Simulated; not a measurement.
# How bonds meet in 73SiO₂–23BaO–4TiO₂ (mol %) glass

A 73SiO₂–23BaO–4TiO₂ (mol %) glass at 3.25 g/cm³. 72 atoms were held at 4000 K as a melt, then quenched to 300 K at 8 K/ps, with the pair potential of Pedone and co-workers (2006). After that the atoms were relaxed with PBE in the fixed cell.

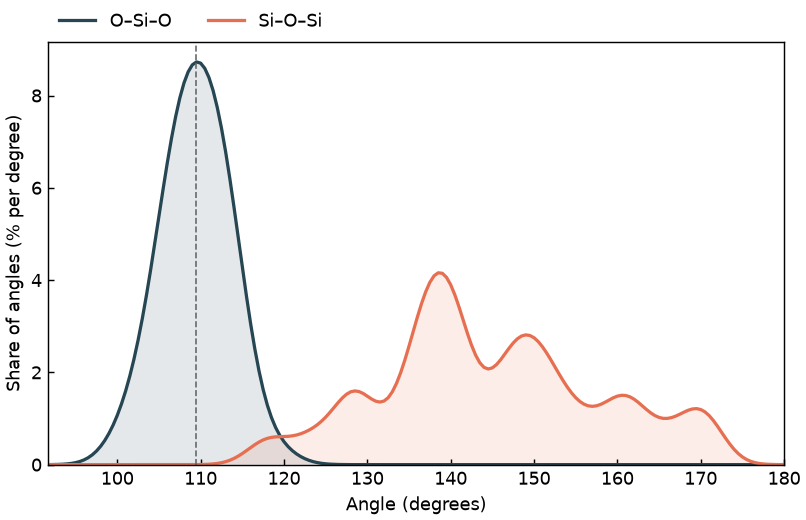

The O–Si–O angles average 109.4° with a standard deviation of 3.7°; every Si atom has four neighbours, and a regular tetrahedron has 109.5° (dashed). The Si–O–Si angles average 144.7° with a standard deviation of 13.1°. So the units are much alike, while the way they join varies: that is where the disorder of the network sits. The curves are smoothed by 2.5°.

Values given without a source come from calculations.

Run time: 93 s on 4 threads of Arm Neoverse V1, shared host (relaxation of atoms, PBE, Ba6TiSi19O46, 72 atoms, k-mesh 1×1×1, cutoff 420 eV).
